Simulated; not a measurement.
```sh
dft run in.yaml --threads 2 --pin off --events-out ev --progress --plain --max-ram 4352MiB
```

```yaml
crystal:
  periodic: [false, false, false]
  atoms:
    - {symbol: C, position_ang: [-1.076927, 1.499472, -1.604587]}
    - {symbol: C, position_ang: [0.076394, -0.899504, 0.914462]}
    - {symbol: N, position_ang: [0.919261, -0.021395, 0.120350]}
    - {symbol: Si, position_ang: [0.418095, 1.091985, -1.045787]}
    - {symbol: H, position_ang: [-1.634594, 2.122502, -2.285165]}
    - {symbol: H, position_ang: [1.905551, -0.106927, 0.301328]}
    - {symbol: H, position_ang: [0.194868, -0.702534, 1.984168]}
    - {symbol: H, position_ang: [-0.966446, -0.728681, 0.651923]}
    - {symbol: H, position_ang: [0.307598, -1.951879, 0.724081]}
basis:
  gaussian: {orbitals: def2-TZVPP}
hamiltonian: {xc: pbe, dispersion: d4}
```

Work out the structure from the coordinates.

It has 9 atoms: 2 carbon, 5 hydrogen, 1 nitrogen and 1 silicon (C2H5NSi). The point group is Cs. Coordination: 1 C bent; 1 C tetrahedral; 1 N trigonal planar; 1 Si bent.

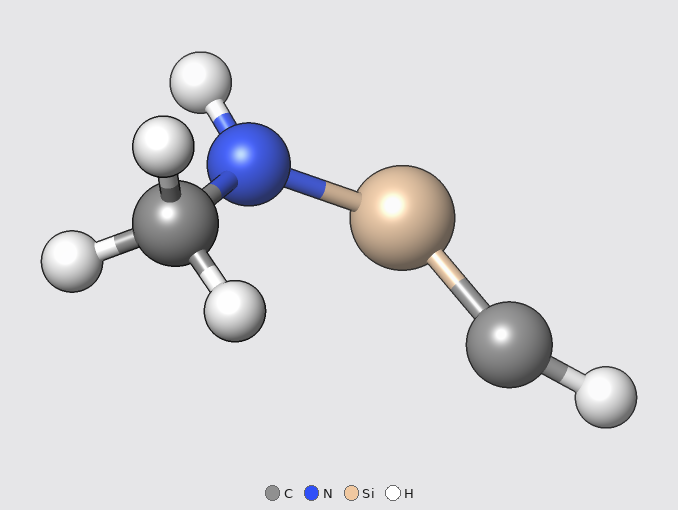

The PBE-D4/def2-TZVPP run behind this (9 atoms in its input) took 2.5 s of wall time on 2 threads of Arm Neoverse V1. The host was shared, and the program was a development build.
